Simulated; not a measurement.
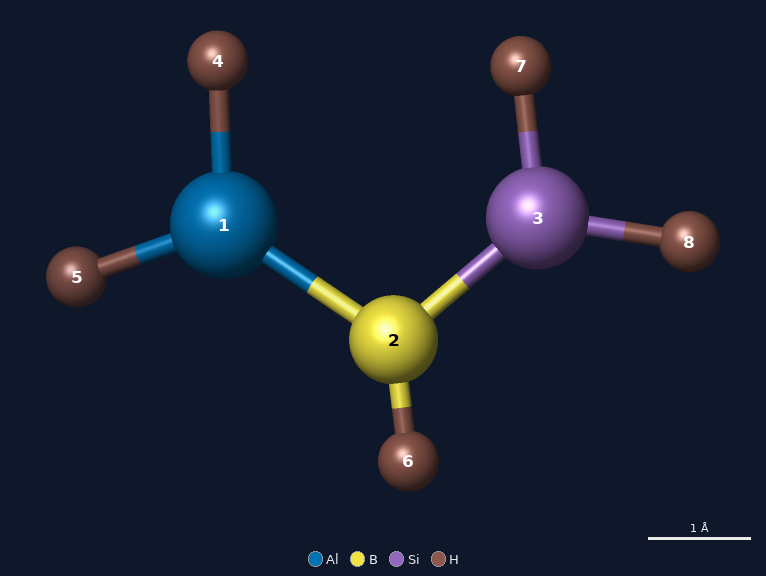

The atoms are numbered. Charge −1, singlet. The geometry was computed by an optimisation with PBE0-D4/def2-TZVPD. No frequency run is at hand to confirm it as a minimum.

Describe the coordination of atom 2.

B2 has 3 neighbours (Al1 at 2.04, Si3 at 1.86, H6 at 1.20 Å); the arrangement is trigonal planar.

How are the neighbours of atom 1 arranged?

Al1 has 3 neighbours (B2 at 2.04, H4 at 1.62, H5 at 1.64 Å); the arrangement is trigonal planar.

Describe the coordination of atom 3.

Si3 has 3 neighbours (B2 at 1.86, H7 at 1.50, H8 at 1.51 Å); the arrangement is trigonal planar.

The PBE0-D4/def2-TZVPD relaxation behind this (8 atoms in its input) needed 80 s of wall time on 2 threads of Arm Neoverse V2. The host was shared, and the program was a development build.
